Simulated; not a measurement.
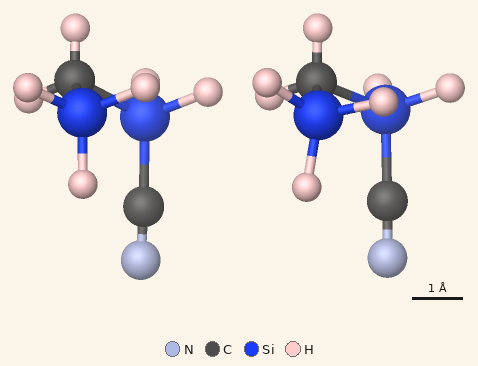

Two geometries of C2H7NSi2, drawn at one scale. One is the start of a relaxation, the other its converged end. Style: ball-and-stick. Shown from a free direction.

Theory: RKS B3LYP-D4/6-31G*. Settings: no spin polarisation; force threshold 0.02 eV/Å; at most 50 steps.

### Which geometry has the lower energy?

The right one is the relaxed one. The run was meant to prepare an end point of a later path (hydrogen shift) calculation, from a guessed geometry; whether the relaxed structure still is that end point isn't judged here. Over 12 geometry steps the energy falls by 0.621 eV. Largest force component: 8.5 eV/Å at the start, 0.018 eV/Å at the end. An H atom moves most after the best rigid fit: 0.32 Å. By element the largest moves are H 0.32 Å, N 0.27 Å, Si 0.19 Å, C 0.17 Å. Among the contacts that change: C–Si 1.826 → 1.896 Å, C–N 1.100 → 1.163 Å, H–Si 1.527 → 1.482 Å, H–Si 1.449 → 1.488 Å. Bond angles that change, for instance: Si–C–Si 106.4° → 115.2°, Si–C–H 116.6° → 108.7°, C–Si–C 116.3° → 109.0°.

The B3LYP-D4/6-31G* relaxation behind this (12 atoms in its input) took 2.6 min (wall time) on 2 threads of AMD EPYC 7571, with a peak memory of 0.23 GiB. The command was `dft run input.yaml --threads 2 --pin off --max-ram 3072MiB --backend cpu --events-out ev --progress --plain --runs-dir out`. The host was shared with other jobs. The program was a development build.
